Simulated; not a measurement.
Input of the run:

```
crystal:
  lattice:
    - [1.9169603798, 1.1067575913, 6.835794433]
    - [-1.9169603798, 1.1067575913, 6.835794433]
    - [0.0, -2.2135151826, 6.835794433]
  atoms:
    - { symbol: Be, position: [0.0, 0.0, 0.0] }
    - { symbol: I, position: [0.2592488883, 0.2592488883, 0.2592488883] }
    - { symbol: I, position: [0.7407511117, 0.7407511117, 0.7407511117] }
kpoints:
  mp_grid: { grid: [8, 8, 8] }
  band_path:
    path:
      - [0.0, 0.0, 0.0]
      - [0.5, 0.5, 0.5]
      - [0.8150086835, 0.1849913165, 0.5]
      - [0.5, -0.1849913165, 0.1849913165]
      - [0.5, 0.0, 0.0]
      - [0.3424956583, -0.3424956583, 0.0]
      - [0.6575043417, 0.0, 0.3424956583]
      - [0.5, 0.0, 0.5]
      - [0.242188, 0.369792, 0.369792]
      - [0.0, 0.5, 0.5]
    npoints: 1
hamiltonian:
  xc: pbe
scf:
  occupations: { method: fermi_dirac, width: 0.02 }
  n_extra_bands: 4
output:
  forces: true
  stress: true
  eigenvalues: true
```

Run as:
```bash
dft run input.yaml --threads 4 --pin off --max-ram 3686MiB --backend cpu --events-out ev --progress --plain --runs-dir out
```

What does the calculation give for the electronic structure?

There is a gap; over the k points computed it is 2.18 eV (indirect; the smallest direct gap is 2.65 eV). Within the window shown, the tallest peak of the filled states lies 0.8 eV under the valence-band top, at about 4.5 states per eV and cell.

Spin-orbit coupling is left out, which matters for I.

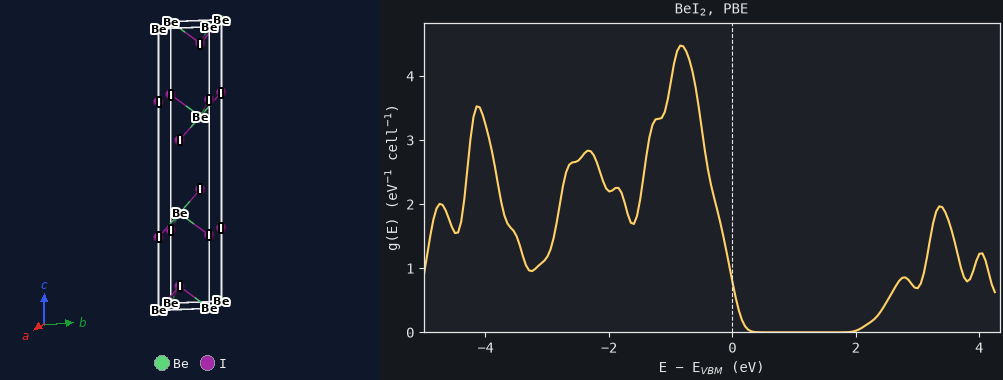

Density of states, beside the structure. Energies are counted from the top of the valence band. The curve is built from the levels of the k mesh with Gaussians 0.3 eV wide, which also blur the band edges.

The PBE single point behind this (3 atoms in its input) needed 2 s of wall time on 4 threads (processor not recorded). The program was a development build.
